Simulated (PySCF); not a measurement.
## Run report: Ni, atomic calculation

System: Ni, configuration 1s2 2s2 2p6 3s2 3p6 3d8 4s1 4p1, multiplicity 5.
Method: unrestricted PBEsol, dyall-av2z, non-relativistic, point nucleus (PySCF).

**Results in brief**

- outcome: converged
- total energy: −1506.6214 hartree
- kinetic energy: 1505.3614 hartree
- ⟨S²⟩: 6.000
- ⟨L²⟩: 14.01
- SCF iterations: 7
- hardware: 1 CPU thread, shared host
- CPU time: 1.4 s (integrals apart)

**Remarks**

This is not the ground configuration of the species. ⟨L²⟩ departs from that of the intended term, so the determinant mixes terms.

**Input file**
```python
from pyscf import gto, scf, dft, mp, cc
import basis_set_exchange as bse
mol = gto.M(atom="Ni 0 0 0", charge=0, spin=4, symmetry="D2h",
            basis=gto.basis.parse(bse.get_basis("dyall-av2z", elements=["Ni"], fmt="nwchem")))
mf = dft.UKS(mol, xc="PBEsol")
mf.irrep_nelec = {'Ag': (6, 3), 'B1g': (1, 1), 'B2g': (1, 1), 'B3g': (1, 1), 'B1u': (2, 2), 'B2u': (3, 2), 'B3u': (2, 2)}
mf.kernel()
```

The script is an equivalent of what the driver set up; the driver started from orbitals of its own, so the log can be shorter than this script's would be, and it computed the properties (radii, ⟨L²⟩, response) afterwards. It held the occupations shell by shell, which the script's counts by irreducible representation don't always enforce.

**Log (extracts)**
```
damping factor = 0
level_shift factor = 0
DIIS = <class 'pyscf.scf.diis.CDIIS'>
diis_start_cycle = 1
diis_space = 10
diis_damp = 0
SCF conv_tol = 1e-09
SCF conv_tol_grad = None
number electrons alpha = 16  beta = 12
XC functionals = PBEsol
    J. P. Perdew, A. Ruzsinszky, G. I. Csonka, O. A. Vydrov, G. E. Scuseria, L. A. Constantin, X. Zhou, and K. Burke.,  Phys. Rev. Lett. 100, 136406 (2008)
    J. P. Perdew, A. Ruzsinszky, G. I. Csonka, O. A. Vydrov, G. E. Scuseria, L. A. Constantin, X. Zhou, and K. Burke.,  Phys. Rev. Lett. 100, 136406 (2008)
cycle= 1 E= -1506.61015789125  delta_E= -0.023  |g|= 0.252  |ddm|= 0.292
cycle= 2 E= -1506.5771677064  delta_E= 0.033  |g|= 0.567  |ddm|= 0.272
cycle= 3 E= -1506.62106507581  delta_E= -0.0439  |g|= 0.044  |ddm|= 0.143
cycle= 4 E= -1506.62143664592  delta_E= -0.000372  |g|= 0.00211  |ddm|= 0.0238
cycle= 5 E= -1506.62143754814  delta_E= -9.02e-07  |g|= 5.8e-05  |ddm|= 0.00193
cycle= 6 E= -1506.62143754955  delta_E= -1.41e-09  |g|= 3.46e-05  |ddm|= 0.000101
cycle= 7 E= -1506.62143754988  delta_E= -3.34e-10  |g|= 3.45e-06  |ddm|= 4.41e-05
converged SCF energy = -1506.62143754988  <S^2> = 6.0002349  2S+1 = 5.000094
```

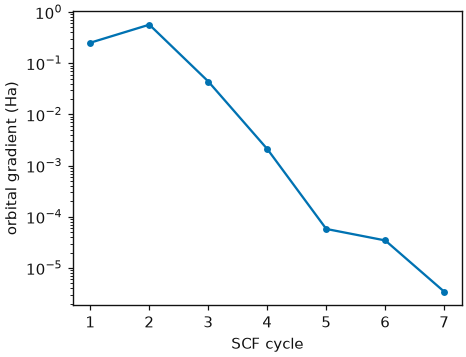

*Convergence: orbital gradient against the SCF cycle.*

The residual comes down, with one marked jump up, by a factor of about 2, at step 2. It goes from 0.25 to 3.5×10⁻⁶ in 7 steps.

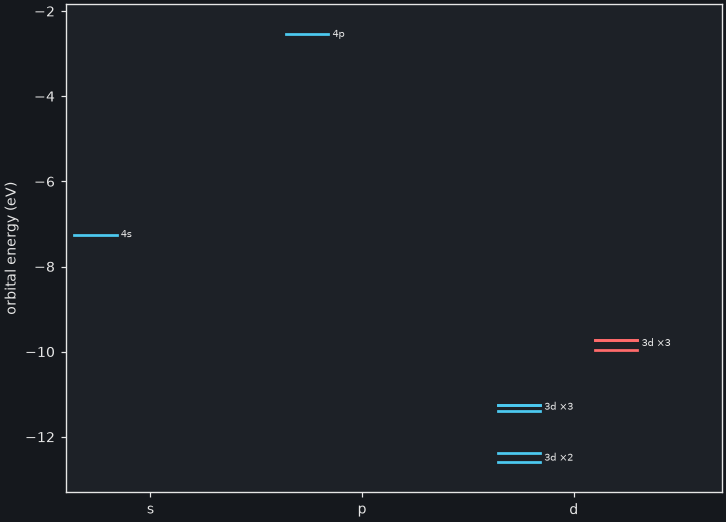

*Orbital energies of the mean field, from the top down to −12.6 eV, by angular momentum, α spin at the left of each column and β at the right; ×n counts the orbitals under one label. Empty levels that the record names by l alone aren't drawn.*

The highest filled orbital is 4p α at −2.55 eV, the lowest empty one d β at −8.92 eV.
